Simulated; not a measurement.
Geometry relaxation, with input and output: Ga$_{33}$N$_{31}$ (charge −2) (part 1 of 2)

Ga$_{33}$N$_{31}$ (defect cell, 64 atoms in the cell, total charge −2), computed with DFT, PBEsol, PAW, plane waves.

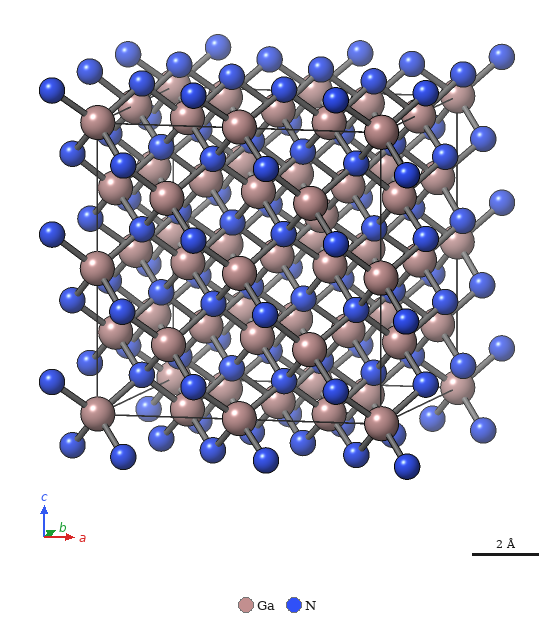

*The input geometry (ball-and-stick view of the cell of the calculation, seen slightly off an axis; bonded neighbours outside the cell are drawn too).*

Near neighbours in the crystal (not all of them lie inside the picture): Ga has 4 N at 1.88 to 2.02 Å; Ga has 1 Ga at 1.92 to 1.99 Å and 3 N at 1.92 to 2.00 Å; Ga has 4 Ga at 1.92 to 1.99 Å; N has 4 Ga at 1.88 to 2.02 Å.

Results in brief:

| quantity | value |
| --- | --- |
| outcome | converged |
| electrons treated | 586 |
| free energy | −135265.4277 eV |
| Fermi energy | 12.147 eV |
| largest force (length of the vector) at the end | 0.015 eV/Å |
| hardware | 8 threads of AMD EPYC, 16 GiB of memory available, shared host |
| wall time | 69 s (CPU time 8.3 min) |
| peak memory | 1.8 GiB |

The k-point mesh is coarse for a cell of this size, so the results may not be converged.

Input:
```yaml
crystal:
  lattice:
    - [8.996242, 0.000000, 0.000000]
    - [0.000000, 8.996242, 0.000000]
    - [0.000000, 0.000000, 8.996242]
  atoms:
    - { symbol: Ga, position: [0.002696, 0.999517, 0.001623] }
    - { symbol: Ga, position: [0.000624, 0.000722, 0.500744] }
    - { symbol: Ga, position: [0.000089, 0.497606, 0.995263] }
    - { symbol: Ga, position: [0.001922, 0.499326, 0.500835] }
    - { symbol: Ga, position: [0.501128, 0.000812, 0.002193] }
    - { symbol: Ga, position: [0.502637, 0.997703, 0.501143] }
    - { symbol: Ga, position: [0.502134, 0.507919, 0.997697] }
    - { symbol: Ga, position: [0.500075, 0.498956, 0.498966] }
    - { symbol: Ga, position: [0.622173, 0.625841, 0.625916] }
    - { symbol: Ga, position: [0.251262, 0.250506, 0.995607] }
    - { symbol: Ga, position: [0.253873, 0.247081, 0.498539] }
    - { symbol: Ga, position: [0.251464, 0.748303, 0.003693] }
    - { symbol: Ga, position: [0.253772, 0.747125, 0.499334] }
    - { symbol: Ga, position: [0.752603, 0.243805, 0.996613] }
    - { symbol: Ga, position: [0.753510, 0.250422, 0.503702] }
    - { symbol: Ga, position: [0.750818, 0.750458, 0.999155] }
    - { symbol: Ga, position: [0.752079, 0.752802, 0.500041] }
    - { symbol: Ga, position: [0.251279, 0.001575, 0.247684] }
    - { symbol: Ga, position: [0.247029, 0.996100, 0.750254] }
    - { symbol: Ga, position: [0.250586, 0.496166, 0.249887] }
    - { symbol: Ga, position: [0.249553, 0.500264, 0.749970] }
    - { symbol: Ga, position: [0.748751, 0.001014, 0.247013] }
    - { symbol: Ga, position: [0.752489, 0.000521, 0.749396] }
    - { symbol: Ga, position: [0.750007, 0.502154, 0.250464] }
    - { symbol: Ga, position: [0.749917, 0.499544, 0.746831] }
    - { symbol: Ga, position: [0.998643, 0.249877, 0.250926] }
    - { symbol: Ga, position: [0.998657, 0.247248, 0.746982] }
    - { symbol: Ga, position: [0.998055, 0.752875, 0.247480] }
    - { symbol: Ga, position: [0.999171, 0.749649, 0.752366] }
    - { symbol: Ga, position: [0.498455, 0.247119, 0.250137] }
    - { symbol: Ga, position: [0.502418, 0.246710, 0.751488] }
    - { symbol: Ga, position: [0.499176, 0.747894, 0.251470] }
    - { symbol: Ga, position: [0.501054, 0.751358, 0.748178] }
    - { symbol: N, position: [0.124104, 0.126665, 0.123924] }
    - { symbol: N, position: [0.125996, 0.121275, 0.624443] }
    - { symbol: N, position: [0.122544, 0.623731, 0.126310] }
    - { symbol: N, position: [0.120639, 0.624270, 0.623632] }
    - { symbol: N, position: [0.625109, 0.126235, 0.119613] }
    - { symbol: N, position: [0.624088, 0.124862, 0.624215] }
    - { symbol: N, position: [0.621437, 0.625122, 0.126541] }
    - { symbol: N, position: [0.374778, 0.373392, 0.124379] }
    - { symbol: N, position: [0.376199, 0.377494, 0.624026] }
    - { symbol: N, position: [0.372947, 0.876134, 0.121567] }
    - { symbol: N, position: [0.373338, 0.874461, 0.624532] }
    - { symbol: N, position: [0.874325, 0.374653, 0.125613] }
    - { symbol: N, position: [0.877140, 0.371244, 0.621420] }
    - { symbol: N, position: [0.874470, 0.876039, 0.122519] }
    - { symbol: N, position: [0.875068, 0.875707, 0.628415] }
    - { symbol: N, position: [0.376622, 0.125457, 0.376768] }
    - { symbol: N, position: [0.374331, 0.126171, 0.873672] }
    - { symbol: N, position: [0.375660, 0.621062, 0.375195] }
    - { symbol: N, position: [0.377261, 0.626586, 0.874330] }
    - { symbol: N, position: [0.880579, 0.120677, 0.372790] }
    - { symbol: N, position: [0.879434, 0.126977, 0.874461] }
    - { symbol: N, position: [0.873614, 0.625926, 0.376553] }
    - { symbol: N, position: [0.875927, 0.623919, 0.881655] }
    - { symbol: N, position: [0.125356, 0.376541, 0.376458] }
    - { symbol: N, position: [0.125582, 0.375955, 0.874681] }
    - { symbol: N, position: [0.122276, 0.875245, 0.371713] }
    - { symbol: N, position: [0.125545, 0.876482, 0.873609] }
    - { symbol: N, position: [0.627676, 0.372474, 0.371614] }
    - { symbol: N, position: [0.625744, 0.371155, 0.876572] }
    - { symbol: N, position: [0.625525, 0.875917, 0.377412] }
    - { symbol: N, position: [0.627657, 0.878793, 0.878139] }
  symmetry: { detect: false }
kpoints:
  mp_grid: { grid: [1, 1, 1], shift: [0.25, 0.25, 0.25] }
hamiltonian:
  xc: pbesol
total_charge: -2
scf:
  occupations: { method: fermi_dirac, width: 0.01 }
relax:
  f_tol: 0.03
  max_steps: 80
  escape_saddle: false
  adjacent_minimum: "off"
output:
  forces: true
  eigenvalues: true
  populations: true
  charged_corrections: { epsilon: 9.7 }
```

Run as:
```bash
dft run in.yaml --threads 8 --pin off --max-ram 15200MiB --runs-dir r --events-out ev --progress --plain
```

The program's output:
```
Pseudopotentials: kind: paw
Functional definition: PBEsol
  exchange = pbesol_x
  correlation = pbesol_c
Crystal: 64 atoms, lattice volume = 728.087 Å³
Basis set: ecut = 420 eV, 14147 PW (Γ), exchange–correlation on 128×128×128 points (8 copies of the dense FFT grid, shifted against one another)
Bands: 357, of which v1, the nominal top of the filled ones, is band 293 counted from 1 (292 counted from 0)
Symmetry: 1 space group operations
k-points: 1
Non-local potential: Ga, projectors of the file, l = 0: 2, l = 1: 2, l = 2: 3, l = 3: 1
Non-local potential: N, projectors of the file, l = 0: 2, l = 1: 2, l = 2: 1
PAW form: soft (Blöchl's): semilocal exchange-correlation on the pseudo side does not see the compensation charge
PAW frozen core: Ga, regenerated for the run's functional, and the local potential with it (the file was generated under x = pbe(κ = 0.804, μ = 0.2195149727645171), c = pbe(β = 0.06672455060314922))
PAW frozen core: N, regenerated for the run's functional, and the local potential with it (the file was generated under x = pbe(κ = 0.804, μ = 0.2195149727645171), c = pbe(β = 0.06672455060314922))
PAW one-centre angular grid: Ga, 590 points (default); XC on 64 Gauss nodes
PAW one-centre angular grid: N, 110 points (default); XC on 64 Gauss nodes
Initial density: superposition of atomic densities (neutral atoms scaled as one to the charged cell's electrons: chi_scale 0, normalization atom), corrected by the library's trained network
Initial wavefunctions: pseudopotential atomic-orbital guess
Functional: x = pbesol(κ = 0.804, μ = 0.12345679012345678), c = pbesol(β = 0.046)
SCF iter   1: F=—  HF=-135263.057783 eV  |F-HF|=—  |Δ(HF+E_count)|=         —  Δρ=2.45e-2  dr2=4.32e0  ethr=1.77e-3  ⟨swp⟩=7.0  Hψ=1301  notcnv=0  defer=2
preconditioner: auto → Resta (q_TF=auto, 2.631 Å⁻¹)  ε∞=5.2  [insulator: Δε(μ)=1.953 eV  Ē_g=16.252 eV  σ=0.010 eV  W_gap=1.00  n_scr=250 (ndim 8)  ℏωp=33.3 eV  f_vac=0.001  D(μ)=0.00/eV (n_scr^D=0)  ε∞_Penn≈5.2]
SCF iter   2: F=—  HF=-135261.824543 eV  |F-HF|=—  |Δ(HF+E_count)|=    1.23e0  Δρ=7.49e-3  dr2=6.23e-1  ethr=7.38e-4  ⟨swp⟩=3.0  Hψ=704  notcnv=0  defer=60
SCF iter   3: F=—  HF=-135261.615487 eV  |F-HF|=—  |Δ(HF+E_count)|=   2.09e-1  Δρ=3.26e-3  dr2=1.08e-1  ethr=1.06e-4  ⟨swp⟩=2.0  Hψ=563  notcnv=0  defer=60
SCF iter   4: F=—  HF=-135261.590913 eV  |F-HF|=—  |Δ(HF+E_count)|=   2.46e-2  Δρ=1.36e-3  dr2=1.16e-2  ethr=1.85e-5  ⟨swp⟩=2.0  Hψ=674  notcnv=0  defer=60
SCF iter   5: F=—  HF=-135261.593001 eV  |F-HF|=—  |Δ(HF+E_count)|=   2.09e-3  Δρ=6.25e-4  dr2=2.23e-3  ethr=1.98e-6  ⟨swp⟩=2.0  Hψ=593  notcnv=0  defer=60
SCF iter   6: F=—  HF=-135261.592950 eV  |F-HF|=—  |Δ(HF+E_count)|=   5.11e-5  Δρ=1.45e-4  dr2=1.56e-4  ethr=3.80e-7  ⟨swp⟩=2.0  Hψ=563  notcnv=0  defer=60
SCF iter   7: F=—  HF=-135261.592949 eV  |F-HF|=—  |Δ(HF+E_count)|=   1.17e-6  Δρ=7.77e-5  dr2=4.05e-5  ethr=2.66e-8  ⟨swp⟩=2.0  Hψ=578  notcnv=0  defer=60
SCF iter   8: F=-135261.592944 eV  HF=-135261.592946 eV  |F-HF|=2.44e-6  |Δ(HF+E_count)|=   2.85e-6  Δρ=2.81e-5  dr2=6.59e-6  ethr=3.84e-9  ⟨swp⟩=14.0  Hψ=1801  notcnv=0
SCF 1 converged in 8 iterations: F = -135261.592944 eV  dr2 = 6.59e-6
  greatest PAW one-centre occupation: 0.995 electrons in one spin orbital (limit 2), on the Ga atom at site 4 (counted from 0), in its partial waves of l = 2
relax step   1: F+E_penalty+E_count = -135261.59294372 eV  Δ(F+E_penalty+E_count) = +0.000e0 eV  max|allowed force component| = 4.422e0 eV/Å  Δτ_max = 0.0000 Å  (8 SCF iters, dr2 threshold 2.25e-5 eV, accepted)
Initial density: handed on by an earlier stage of this run
Initial wavefunctions: those handed on with the density
iter 1 solved again at ethr=8.97e-5 eV; its pass at ethr=3.10e-3 eV (dr2=5.25e-1 eV) is discarded
SCF iter   1: F=—  HF=-135265.198114 eV  |F-HF|=—  |Δ(HF+E_count)|=         —  Δρ=1.11e-2  dr2=5.32e-1  ethr=8.97e-5  ⟨swp⟩=1.0  Hψ=1139  notcnv=0  defer=60
preconditioner: auto → Resta (q_TF=auto, 2.631 Å⁻¹)  ε∞=5.0  [insulator: Δε(μ)=0.879 eV  Ē_g=16.555 eV  σ=0.010 eV  W_gap=1.00  n_scr=250 (ndim 8)  ℏωp=33.3 eV  f_vac=0.000  D(μ)=0.00/eV (n_scr^D=0)  ε∞_Penn≈5.0]
SCF iter   2: F=—  HF=-135265.097317 eV  |F-HF|=—  |Δ(HF+E_count)|=   1.01e-1  Δρ=5.73e-3  dr2=1.15e-1  ethr=8.97e-5  ⟨swp⟩=2.0  Hψ=446  notcnv=0  defer=60
SCF iter   3: F=—  HF=-135265.077238 eV  |F-HF|=—  |Δ(HF+E_count)|=   2.01e-2  Δρ=1.61e-3  dr2=1.67e-2  ethr=1.96e-5  ⟨swp⟩=2.0  Hψ=450  notcnv=0  defer=60
SCF iter   4: F=—  HF=-135265.072636 eV  |F-HF|=—  |Δ(HF+E_count)|=   4.60e-3  Δρ=4.21e-4  dr2=1.43e-3  ethr=2.85e-6  ⟨swp⟩=2.0  Hψ=565  notcnv=0  defer=60
SCF iter   5: F=—  HF=-135265.072558 eV  |F-HF|=—  |Δ(HF+E_count)|=   7.83e-5  Δρ=2.20e-4  dr2=3.23e-4  ethr=2.43e-7  ⟨swp⟩=2.0  Hψ=446  notcnv=0  defer=60
SCF iter   6: F=-135265.072474 eV  HF=-135265.072483 eV  |F-HF|=8.85e-6  |Δ(HF+E_count)|=   7.51e-5  Δρ=6.10e-5  dr2=2.63e-5  ethr=1.71e-8  ⟨swp⟩=14.0  Hψ=1754  notcnv=0
SCF 2 converged in 6 iterations: F = -135265.072474 eV  dr2 = 2.63e-5
relax step   2: F+E_penalty+E_count = -135265.07247409 eV  Δ(F+E_penalty+E_count) = -3.480e0 eV  max|allowed force component| = 8.384e-1 eV/Å  Δτ_max = 0.1958 Å  (6 SCF iters, dr2 threshold 1.00e-4 eV, accepted)
SCF iter   1: F=—  HF=-135265.435034 eV  |F-HF|=—  |Δ(HF+E_count)|=         —  Δρ=5.32e-3  dr2=1.27e-1  ethr=2.19e-4  ⟨swp⟩=4.0  Hψ=774  notcnv=0  defer=60
preconditioner: auto → Resta (q_TF=auto, 2.631 Å⁻¹)  ε∞=5.0  [insulator: Δε(μ)=1.151 eV  Ē_g=16.556 eV  σ=0.010 eV  W_gap=1.00  n_scr=250 (ndim 8)  ℏωp=33.3 eV  f_vac=0.000  D(μ)=0.00/eV (n_scr^D=0)  ε∞_Penn≈5.0]
relax step   3: F+E_penalty+E_count = -135265.40705069 eV  Δ(F+E_penalty+E_count) = -3.346e-1 eV  max|allowed force component| = 2.231e-1 eV/Å  Δτ_max = 0.0726 Å  (6 SCF iters, dr2 threshold 4.39e-5 eV, accepted)
preconditioner: auto → Resta (q_TF=auto, 2.631 Å⁻¹)  ε∞=5.1  [insulator: Δε(μ)=1.101 eV  Ē_g=16.544 eV  σ=0.010 eV  W_gap=1.00  n_scr=250 (ndim 8)  ℏωp=33.3 eV  f_vac=0.000  D(μ)=0.00/eV (n_scr^D=0)  ε∞_Penn≈5.1]
relax step   4: F+E_penalty+E_count = -135265.42516220 eV  Δ(F+E_penalty+E_count) = -1.811e-2 eV  max|allowed force component| = 7.800e-2 eV/Å  Δτ_max = 0.0277 Å  (6 SCF iters, dr2 threshold 3.11e-6 eV, accepted)
preconditioner: auto → Resta (q_TF=auto, 2.631 Å⁻¹)  ε∞=5.1  [insulator: Δε(μ)=1.149 eV  Ē_g=16.545 eV  σ=0.010 eV  W_gap=1.00  n_scr=250 (ndim 8)  ℏωp=33.3 eV  f_vac=0.000  D(μ)=0.00/eV (n_scr^D=0)  ε∞_Penn≈5.1]
SCF iter   7: F=-135265.418723 eV  HF=-135265.418723 eV  |F-HF|=3.65e-8  |Δ(HF+E_count)|=   1.10e-7  Δρ=3.50e-6  dr2=8.08e-8  ethr=1.71e-11  ⟨swp⟩=12.0  Hψ=1629  notcnv=0
SCF 5 converged in 7 iterations: F = -135265.418723 eV  dr2 = 8.08e-8
  greatest PAW one-centre occupation: 0.995 electrons in one spin orbital (limit 2), on the Ga atom at site 18 (counted from 0), in its partial waves of l = 2
relax step   5: F+E_penalty+E_count = -135265.41872262 eV  Δ(F+E_penalty+E_count) = +6.440e-3 eV  max|allowed force component| = 1.084e-1 eV/Å  Δτ_max = 0.0625 Å  (7 SCF iters, rejected (line search))
SCF iter   1: F=—  HF=-135265.426781 eV  |F-HF|=—  |Δ(HF+E_count)|=         —  Δρ=1.70e-3  dr2=1.42e-2  ethr=2.19e-5  ⟨swp⟩=3.0  Hψ=723  notcnv=0  defer=60
preconditioner: auto → Resta (q_TF=auto, 2.631 Å⁻¹)  ε∞=5.1  [insulator: Δε(μ)=1.162 eV  Ē_g=16.544 eV  σ=0.010 eV  W_gap=1.00  n_scr=250 (ndim 8)  ℏωp=33.3 eV  f_vac=0.000  D(μ)=0.00/eV (n_scr^D=0)  ε∞_Penn≈5.1]
SCF iter   2: F=—  HF=-135265.424186 eV  |F-HF|=—  |Δ(HF+E_count)|=   2.59e-3  Δρ=9.07e-4  dr2=3.52e-3  ethr=2.42e-6  ⟨swp⟩=2.0  Hψ=416  notcnv=0  defer=60
SCF iter   3: F=—  HF=-135265.423472 eV  |F-HF|=—  |Δ(HF+E_count)|=   7.14e-4  Δρ=2.14e-4  dr2=3.23e-4  ethr=6.01e-7  ⟨swp⟩=2.0  Hψ=564  notcnv=0  defer=60
SCF iter   4: F=—  HF=-135265.423341 eV  |F-HF|=—  |Δ(HF+E_count)|=   1.30e-4  Δρ=5.55e-5  dr2=2.08e-5  ethr=5.51e-8  ⟨swp⟩=2.0  Hψ=580  notcnv=0  defer=60
SCF iter   5: F=—  HF=-135265.424759 eV  |F-HF|=—  |Δ(HF+E_count)|=   1.42e-3  Δρ=2.06e-5  dr2=2.89e-6  ethr=3.55e-9  ⟨swp⟩=2.0  Hψ=563  notcnv=0  defer=60
SCF iter   6: F=—  HF=-135265.424758 eV  |F-HF|=—  |Δ(HF+E_count)|=   8.75e-7  Δρ=7.77e-6  dr2=3.62e-7  ethr=4.94e-10  ⟨swp⟩=2.0  Hψ=587  notcnv=0  defer=60
SCF iter   7: F=-135265.424758 eV  HF=-135265.424758 eV  |F-HF|=2.33e-10  |Δ(HF+E_count)|=   3.59e-8  Δρ=2.07e-6  dr2=3.06e-8  ethr=1.71e-11  ⟨swp⟩=12.0  Hψ=1600  notcnv=0
SCF 6 converged in 7 iterations: F = -135265.424758 eV  dr2 = 3.06e-8
  greatest PAW one-centre occupation: 0.995 electrons in one spin orbital (limit 2), on the Ga atom at site 13 (counted from 0), in its partial waves of l = 2
relax step   6: F+E_penalty+E_count = -135265.42475790 eV  Δ(F+E_penalty+E_count) = +4.043e-4 eV  max|allowed force component| = 1.036e-1 eV/Å  Δτ_max = 0.0197 Å  (7 SCF iters, rejected (line search))
SCF iter   1: F=—  HF=-135265.426609 eV  |F-HF|=—  |Δ(HF+E_count)|=         —  Δρ=6.39e-4  dr2=1.39e-3  ethr=3.23e-6  ⟨swp⟩=3.0  Hψ=720  notcnv=0  defer=60
preconditioner: auto → Resta (q_TF=auto, 2.631 Å⁻¹)  ε∞=5.1  [insulator: Δε(μ)=1.128 eV  Ē_g=16.542 eV  σ=0.010 eV  W_gap=1.00  n_scr=250 (ndim 8)  ℏωp=33.3 eV  f_vac=0.000  D(μ)=0.00/eV (n_scr^D=0)  ε∞_Penn≈5.1]
SCF iter   2: F=—  HF=-135265.426364 eV  |F-HF|=—  |Δ(HF+E_count)|=   2.45e-4  Δρ=3.32e-4  dr2=3.69e-4  ethr=2.37e-7  ⟨swp⟩=2.0  Hψ=412  notcnv=0  defer=60
SCF iter   3: F=—  HF=-135265.426282 eV  |F-HF|=—  |Δ(HF+E_count)|=   8.19e-5  Δρ=7.85e-5  dr2=4.26e-5  ethr=6.30e-8  ⟨swp⟩=2.0  Hψ=444  notcnv=0  defer=60
SCF iter   4: F=—  HF=-135265.427685 eV  |F-HF|=—  |Δ(HF+E_count)|=   1.40e-3  Δρ=1.99e-5  dr2=3.00e-6  ethr=7.26e-9  ⟨swp⟩=2.0  Hψ=580  notcnv=0  defer=60
SCF iter   5: F=—  HF=-135265.427685 eV  |F-HF|=—  |Δ(HF+E_count)|=   2.98e-7  Δρ=7.84e-6  dr2=4.66e-7  ethr=5.11e-10  ⟨swp⟩=2.0  Hψ=580  notcnv=0  defer=60
SCF iter   6: F=-135265.427685 eV  HF=-135265.427685 eV  |F-HF|=1.86e-9  |Δ(HF+E_count)|=   2.08e-7  Δρ=2.53e-6  dr2=4.65e-8  ethr=1.71e-11  ⟨swp⟩=10.0  Hψ=1687  notcnv=0
SCF 7 converged in 6 iterations: F = -135265.427685 eV  dr2 = 4.65e-8
  greatest PAW one-centre occupation: 0.995 electrons in one spin orbital (limit 2), on the Ga atom at site 29 (counted from 0), in its partial waves of l = 2
relax step   7: F+E_penalty+E_count = -135265.42768477 eV  Δ(F+E_penalty+E_count) = -2.523e-3 eV  max|allowed force component| = 1.236e-2 eV/Å  Δτ_max = 0.0097 Å  (6 SCF iters, accepted)
```

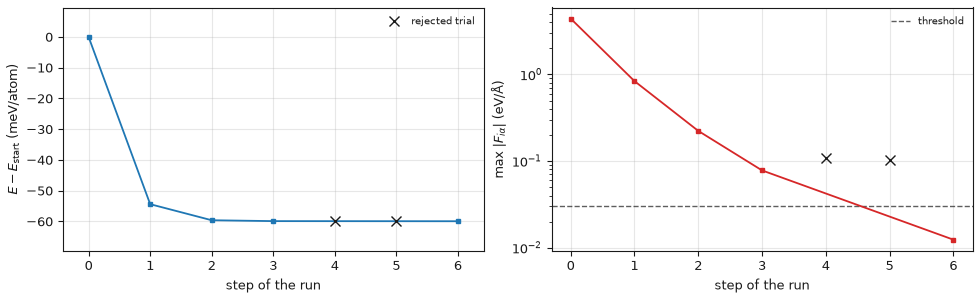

*Progress of the relaxation, step by step (the first geometry is step 0 here and step 1 in the log).*

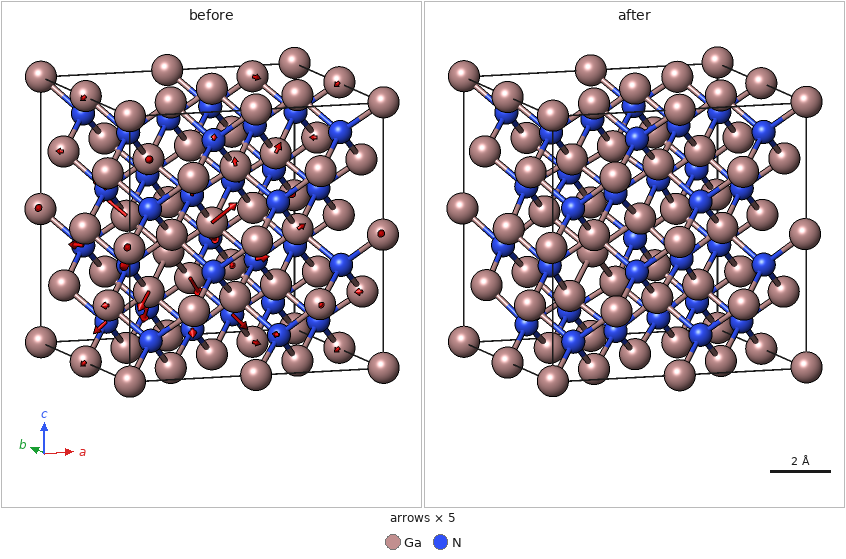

*Before (left) and after (right) the relaxation, at one scale (ball-and-stick view of the cell of the calculation (origin shifted), seen slightly off an axis). The red arrows give the displacements, magnified 5 times.*

The atom that moves furthest is Ga25 (0.25 Å). Largest moves by element: Ga 0.25 Å, N 0.16 Å. The cell stays as it was. Among the contacts that change: Ga9–Ga33 1.916 → 2.169 Å, Ga8–Ga9 1.953 → 2.175 Å, Ga9–Ga25 1.948 → 2.169 Å, Ga9–Ga17 1.988 → 2.169 Å. Among the angles that change: N46–Ga4–N55 108.8° → 116.7°, N42–Ga21–N52 108.5° → 116.4°, N42–Ga31–N62 108.6° → 116.4°. Over 6 geometry steps the energy falls by 59.9 meV per atom. The largest force component goes from 4.4 to 0.012 eV/Å. The line search rejected the trial steps at points 4, 5 (counted from 0) and went back. (Atoms are counted from 1 in the order of the input.)
